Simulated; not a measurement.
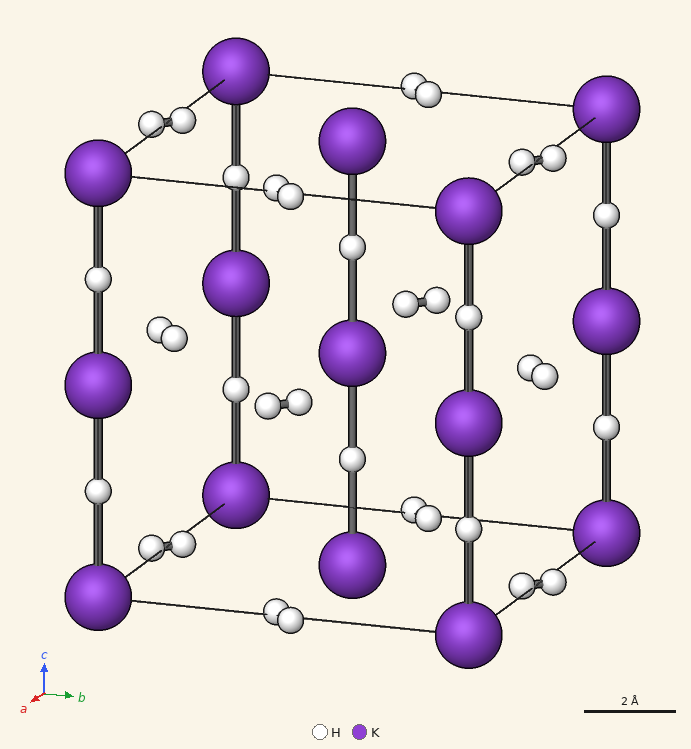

Shown here is a ball-and-stick view of the crystal, taken slightly off an axis. The wireframe shows the conventional unit cell. Cell: a = 8.71 Å, b = 8.71 Å, c = 9.71 Å, α = 90.00°, β = 90.00°, γ = 90.00°.

It goes back to a generated cell, made by putting these elements into a known structure type (the compound may or may not exist in this form). It is drawn as it came out of a relaxation with DFT, PAW plane waves, PBE.

Q: Give a description of the structure.

A: The stoichiometry is KH₃. The lattice is body-centred tetragonal and the space group I4/mcm (No. 140). In the cell are 4 K, 12 H, which makes 4 formula units. The coordination shell of K holds two H in a linear arrangement at about 2.4 Å. H takes two kinds of site: 8h with one H at about 0.8 Å; 4a with two K in a linear arrangement at about 2.4 Å.

Method used: DFT, PAW plane waves, PBE. It ran with a kinetic-energy cutoff of 420 eV, k-points about 0.25 Å⁻¹ apart, Fermi-Dirac smearing of 0.017 eV, no spin polarisation.

Q: Is it conducting or gapped at this level?

A: A semiconductor at this level, with a gap of 2.59 eV on the k-mesh.

Q: State the Bader charges by element.

A: K +0.81 e; H -0.80 to -0.01 e.

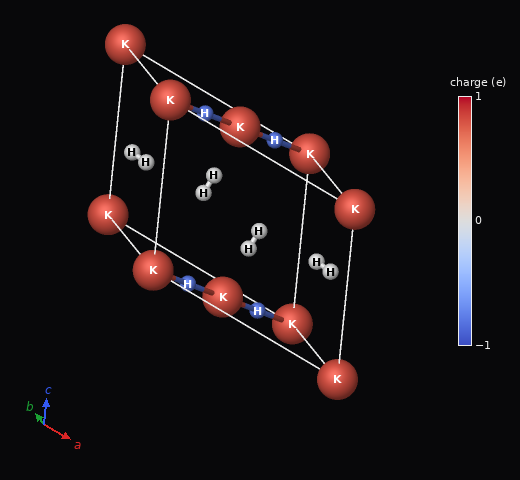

The atoms coloured by those charges. The run's cell of 8 atoms is drawn, so axes and origin can differ from the first picture.

Q: Does the calculation find this structure at rest?

A: Yes. All forces vanish to within 0.01 eV/Å. The pressure is 0.0 GPa, close to zero.
